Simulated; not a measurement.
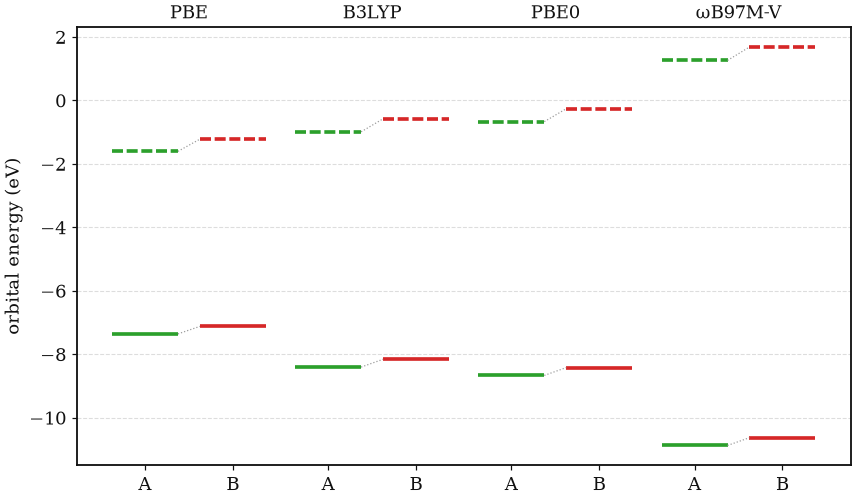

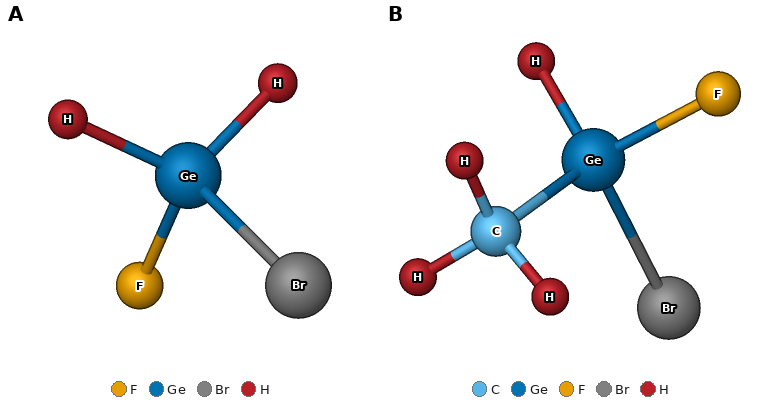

One change: A, GeH₂BrF (SMILES [F][GeH2][Br]), becomes B, CH₄BrFGe (SMILES [CH3][Ge@@H]([F])[Br]). H on Ge is replaced by CH₃. HOMO (solid) and LUMO (dashed) computed in def2-TZVPP at PBE0-D4/def2-TZVP geometries, both minima by their frequencies, gas phase. Empty levels above zero depend strongly on the basis.

> What does the change do to HOMO and LUMO?

PBE: the HOMO rises by 0.24 eV, the LUMO rises by 0.39 eV, and the separation goes from 5.75 to 5.90 eV. B3LYP: the HOMO rises by 0.25 eV, the LUMO rises by 0.41 eV, and the separation goes from 7.42 to 7.58 eV. PBE0: the HOMO rises by 0.25 eV, the LUMO rises by 0.41 eV, and the separation goes from 8.00 to 8.16 eV. ωB97M-V: the HOMO rises by 0.25 eV, the LUMO rises by 0.42 eV, and the separation goes from 12.14 to 12.31 eV.

> Do the functionals agree on the effect?

They agree on the direction for both levels; the HOMO shift lies between 0.24 and 0.25 eV and the LUMO shift between 0.39 and 0.42 eV, while the separations themselves differ by up to 6.4 eV between functionals.
